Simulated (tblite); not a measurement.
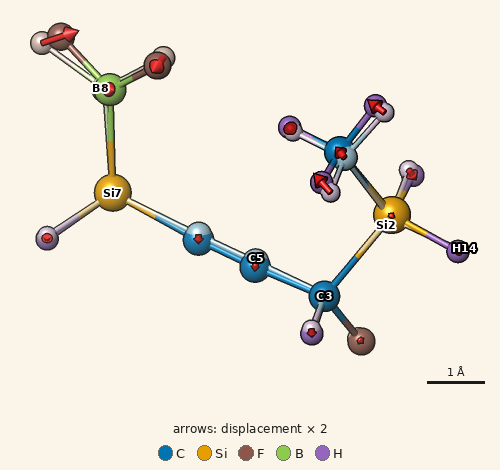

This is a relaxation of C$_{4}$H$_{8}$BF$_{3}$Si$_{2}$. The starting structure is drawn faded, the final one solid; red arrows show the displacements, 2 times their true length. The two geometries are superimposed by the best rigid fit.

The picture is a ball-and-stick view, seen at a tilt.

Method: GFN2-xTB geometry optimisation, gas phase in tblite. 

Atoms of which element are displaced furthest, and by how much?

Fluorine: up to 0.41 Å, against 0.26 Å for hydrogen.

What did the optimiser do to the structure, and how much energy did it gain?

The energy falls by 16.6 kcal/mol in 78 geometry steps. The largest move after the best rigid fit is that of an F atom, 0.41 Å. Largest moves by element: F 0.41 Å, H 0.26 Å, B 0.18 Å, C 0.16 Å, Si 0.06 Å. Some distances before and after: B–F 1.441 → 1.324 Å, C–Si 1.866 → 1.942 Å, B–Si 1.948 → 1.988 Å, C–Si 1.866 → 1.893 Å. Among the angles between lasting bonds that change: F–B–F 120.2° → 111.5°, Si–B–F 120.1° → 124.6°, C–Si–H 110.0° → 105.8°.

The GFN2-xTB geometry optimisation behind this (18 atoms in its input) took 0.75 s on one thread of Arm Neoverse V1, with a peak memory of 0.18 GiB. The host was shared with other jobs, which can slow a run.
